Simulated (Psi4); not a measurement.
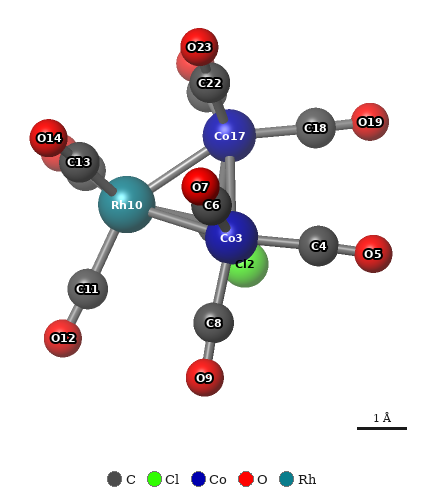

The structure as given in the input (ball-and-stick view, seen at a tilt; atoms are numbered from 1 in the order of the input). Sticks mark near contacts.

# Run report: C₁₀ClCo₂O₉Rh, property calculation (part 1 of 2)

- system: C₁₀ClCo₂O₉Rh
- method: M06-2X/def2-SVP, RKS, core potentials def2 (Psi4 1.11)

The geometry comes from this level: GFN2-xTB.

### Log
```
=> Loading Basis Set <=

    Name: DEF2-SVP
    Role: ORBITAL
    Keyword: BASIS

    !!!  WARNING: ECP capability is in beta. Please check occupations closely.  !!!

         ---------------------------------------------------------
                                   SCF
                              RKS Reference
                        1 Threads,   3147 MiB Core
         ---------------------------------------------------------

  ==> Geometry <==

    Molecular point group: c1
    Full point group: C1

    Geometry (in Angstrom), charge = 0, multiplicity = 1:

       Center              X                  Y                   Z               Mass
    ------------   -----------------  -----------------  -----------------  -----------------
         C            0.215393194039    -0.004224783602    -1.230202681101    12.000000000000
         CL           0.346013194039    -0.003854783602    -2.921922681101    34.968852682000
         CO           0.846073194039    -1.240374783602     0.149657318899    58.933194290000
         C            2.545153194039    -1.474684783602    -0.370402681101    12.000000000000
         O            3.611883194039    -1.673844783602    -0.718732681101    15.994914619570
         C            0.888823194039    -1.497974783602     1.937957318899    12.000000000000
         O            0.950533194039    -1.708194783602     3.058017318899    15.994914619570
         C            0.207033194039    -2.755674783602    -0.556062681101    12.000000000000
         O           -0.148876805961    -3.732034783602    -1.027362681101    15.994914619570
         RH          -1.355656805961     0.026425216398     0.091837318899   102.905498000000
         C           -2.439516805961    -1.377904783602    -0.627272681101    12.000000000000
         O           -3.121916805961    -2.179244783602    -1.066142681101    15.994914619570
         C           -1.851606805961     0.049915216398     1.981877318899    12.000000000000
         O           -2.214536805961     0.080055216398     3.062587318899    15.994914619570
         C           -2.375386805961     1.468155216398    -0.647612681101    12.000000000000
         O           -3.014016805961     2.295055216398    -1.104502681101    15.994914619570
         CO           0.895323194039     1.200895216398     0.153417318899    58.933194290000
         C            2.589763194039     1.377705216398    -0.405922681101    12.000000000000
         O            3.651373194039     1.538445216398    -0.787772681101    15.994914619570
         C            0.303093194039     2.754085216398    -0.508132681101    12.000000000000
         O           -0.021606805961     3.759115216398    -0.940202681101    15.994914619570
         C            0.975513194039     1.433135216398     1.943967318899    12.000000000000
         O            1.062383194039     1.625135216398     3.065627318899    15.994914619570

  Running in c1 symmetry.

  Rotational constants: A =      0.00732  B =      0.00676  C =      0.00609 [cm^-1]
  Rotational constants: A =    219.54655  B =    202.66236  C =    182.65112 [MHz]
  Nuclear repulsion = 3515.449991291737206

  Charge       = 0
  Multiplicity = 1
  Electrons    = 220
  Nalpha       = 110
  Nbeta        = 110

  ==> Algorithm <==

  SCF Algorithm Type is DF.
  DIIS enabled.
  MOM disabled.
  Fractional occupation disabled.
  Guess Type is SAD.
  Energy threshold   = 1.00e-06
  Density threshold  = 1.00e-06
  Integral threshold = 1.00e-12

  ==> Primary Basis <==

  Basis Set: DEF2-SVP
    Blend: DEF2-SVP
    Number of shells: 155
    Number of basis functions: 377
    Number of Cartesian functions: 412
    Spherical Harmonics?: true
    Max angular momentum: 3

  Core potential: DEF2-SVP
    Number of shells: 4
    Number of ECP primitives: 14
    Number of ECP core electrons: 28
    Max angular momentum: 3

  ==> DFT Potential <==

   => LibXC <=

    Version 7.1.2

   => Composite Functional: M06-2X <=

    Deriv               =              1
    GGA                 =           TRUE
    Meta                =           TRUE

    Exchange Hybrid     =           TRUE
    MP2 Hybrid          =          FALSE

   => Exchange Functionals <=

    1.0000   XC_HYB_MGGA_X_M06_2X

   => Exact (HF) Exchange <=

    0.5400               HF

   => Correlation Functionals <=

    1.0000   XC_MGGA_C_M06_2X

   => LibXC Density Thresholds  <==

    XC_MGGA_C_M06_2X:  1.00E-12
    XC_HYB_MGGA_X_M06_2X:  1.00E-15

   => Molecular Quadrature <=

    Radial Scheme          =       TREUTLER
    Pruning Scheme         =           NONE
    Nuclear Scheme         =       TREUTLER

    Blocking Scheme        =         OCTREE
    BS radius alpha        =              1
    Pruning alpha          =              1
    Radial Points          =            150
    Spherical Points       =            974
    Total Points           =        3011451
    Total Blocks           =          19553
    Max Points             =            256
    Max Functions          =            282
    Weights Tolerance      =       1.00E-15

   => Loading Basis Set <=

    Name: (DEF2-SVP AUX)
    Role: JKFIT
    Keyword: DF_BASIS_SCF

  ==> Integral Setup <==

  DFHelper Memory: AOs need 2.036 GiB; user supplied 2.036 GiB.
  SCF_SUBTYPE=INCORE selected. In-core MEM_DF algorithm will be used.
  Using in-core AOs.

  ==> MemDFJK: Density-Fitted J/K Matrices <==

    J tasked:                   Yes
    K tasked:                   Yes
    wK tasked:                   No
    Memory [MiB]:              2085
    Algorithm:                 Core
    Schwarz Cutoff:           1E-12
    Mask sparsity (%):      21.6719
    Fitting Condition:        1E-10

   => Auxiliary Basis Set <=

  Basis Set: (DEF2-SVP AUX)
    Blend: DEF2-UNIVERSAL-JKFIT
    Number of shells: 678
    Number of basis functions: 2354
    Number of Cartesian functions: 3020
    Spherical Harmonics?: true
    Max angular momentum: 6

  Cached 0.8% of DFT collocation blocks in 0.256 [GiB].

  Minimum eigenvalue in the overlap matrix is 1.1377296363E-03.
  Reciprocal condition number of the overlap matrix is 1.5403979925E-04.
    Using symmetric orthogonalization.

  ==> Pre-Iterations <==

  SCF Guess: Superposition of Atomic Densities via on-the-fly atomic UHF (no occupation information).

   -------------------------
    Irrep   Nso     Nmo
   -------------------------
     A        377     377
   -------------------------
    Total     377     377
   -------------------------

  ==> Iterations <==

                           Total Energy        Delta E     RMS |[F,P]|

   @DF-RKS iter SAD: -4389.17048294034885   -4.38917e+03   0.00000e+00
   @DF-RKS iter   1: -4378.09220985028242    1.10783e+01   1.51902e-02 ADIIS/DIIS
   @DF-RKS iter   2: -4139.82069710205633    2.38272e+02   5.13762e-02 ADIIS/DIIS
   @DF-RKS iter   3: -4350.77065913360002   -2.10950e+02   2.06879e-02 ADIIS/DIIS
   @DF-RKS iter   4: -4383.93054131129611   -3.31599e+01   1.16415e-02 ADIIS/DIIS
   @DF-RKS iter   5: -4373.50761053910901    1.04229e+01   1.35905e-02 ADIIS/DIIS
   @DF-RKS iter   6: -4390.03035090913454   -1.65227e+01   6.52159e-03 ADIIS/DIIS
   @DF-RKS iter   7: -4389.59809877378757    4.32252e-01   7.99867e-03 ADIIS/DIIS
   @DF-RKS iter   8: -4387.58244006926361    2.01566e+00   1.09134e-02 ADIIS/DIIS
   @DF-RKS iter   9: -4392.29873473042062   -4.71629e+00   1.48149e-03 ADIIS/DIIS
   @DF-RKS iter  10: -4392.32517696529521   -2.64422e-02   1.30549e-03 ADIIS/DIIS
   @DF-RKS iter  11: -4392.37305593422025   -4.78790e-02   8.28472e-04 ADIIS/DIIS
   @DF-RKS iter  12: -4392.37517590002426   -2.11997e-03   8.23809e-04 ADIIS/DIIS
   @DF-RKS iter  13: -4392.37616528418494   -9.89384e-04   8.09112e-04 ADIIS/DIIS
   @DF-RKS iter  14: -4392.40005642464803   -2.38911e-02   2.36524e-04 ADIIS/DIIS
   @DF-RKS iter  15: -4392.40255512276508   -2.49870e-03   1.03446e-04 ADIIS/DIIS
   @DF-RKS iter  16: -4392.40310905012848   -5.53927e-04   2.32347e-05 DIIS
   @DF-RKS iter  17: -4392.40313921638062   -3.01663e-05   1.63343e-05 DIIS
   @DF-RKS iter  18: -4392.40316045938198   -2.12430e-05   7.02416e-06 DIIS
   @DF-RKS iter  19: -4392.40316396786784   -3.50849e-06   3.79620e-06 DIIS
   @DF-RKS iter  20: -4392.40316729114784   -3.32328e-06   2.39071e-06 DIIS
   @DF-RKS iter  21: -4392.40316855597302   -1.26483e-06   1.19014e-06 DIIS
   @DF-RKS iter  22: -4392.40316912847538   -5.72502e-07   1.20920e-06 DIIS
   @DF-RKS iter  23: -4392.40316941668971   -2.88214e-07   5.64049e-07 DIIS
  Energy and wave function converged.

  ==> Post-Iterations <==

   Electrons on quadrature grid:
      Ntotal   =  219.9999963282 ; deviation = -3.672e-06

    Orbital Energies [Eh]
    ---------------------

    Doubly Occupied:

       1A   -279.482027     2A   -279.481920     3A   -102.655926
       4A    -33.509290     5A    -33.509189     6A    -29.168162
       7A    -29.168127     8A    -29.165729     9A    -29.165487
      10A    -29.160877    11A    -29.160833    12A    -19.752999
      13A    -19.752859    14A    -19.750488    15A    -19.750338
      16A    -19.740042    17A    -19.739979    18A    -19.738921
      19A    -19.738807    20A    -19.733041    21A    -10.708761
      22A    -10.708702    23A    -10.706967    24A    -10.706795
      25A    -10.704574    26A    -10.704524    27A    -10.694895
      28A    -10.694822    29A    -10.692879    30A    -10.648237
      31A     -9.825899    32A     -7.552492    33A     -7.546287
      34A     -7.546232    35A     -3.983096    36A     -3.982493
      37A     -3.452947    38A     -2.639431    39A     -2.638719
      40A     -2.637181    41A     -2.633111    42A     -2.626857
      43A     -2.625526    44A     -2.174658    45A     -2.174249
      46A     -2.172063    47A     -1.284826    48A     -1.282115
      49A     -1.280008    50A     -1.279856    51A     -1.271201
      52A     -1.270829    53A     -1.270393    54A     -1.268267
      55A     -1.263802    56A     -0.973371    57A     -0.711737
      58A     -0.689186    59A     -0.682969    60A     -0.674702
      61A     -0.674329    62A     -0.673536    63A     -0.670487
      64A     -0.668845    65A     -0.665065    66A     -0.662317
      67A     -0.593738    68A     -0.590531    69A     -0.586583
      70A     -0.583729    71A     -0.581359    72A     -0.580051
      73A     -0.576778    74A     -0.573668    75A     -0.573182
      76A     -0.570120    77A     -0.568554    78A     -0.564628
      79A     -0.562289    80A     -0.561408    81A     -0.560210
      82A     -0.555174    83A     -0.554300    84A     -0.554119
      85A     -0.549595    86A     -0.547791    87A     -0.547036
      88A     -0.544663    89A     -0.544621    90A     -0.538554
      91A     -0.534541    92A     -0.528820    93A     -0.523770
      94A     -0.515571    95A     -0.452639    96A     -0.451396
      97A     -0.433703    98A     -0.407883    99A     -0.407697
     100A     -0.398569   101A     -0.378944   102A     -0.377521
     103A     -0.371016   104A     -0.369426   105A     -0.347603
     106A     -0.297436   107A     -0.293181   108A     -0.292389
     109A     -0.287199   110A     -0.278624

    Virtual:
```

Time and hardware: the Psi4 run behind this (23 atoms in its input) took 28 min of wall time on one thread of Intel Xeon Platinum 8488C (Sapphire Rapids). The host was shared, so the time is rough.
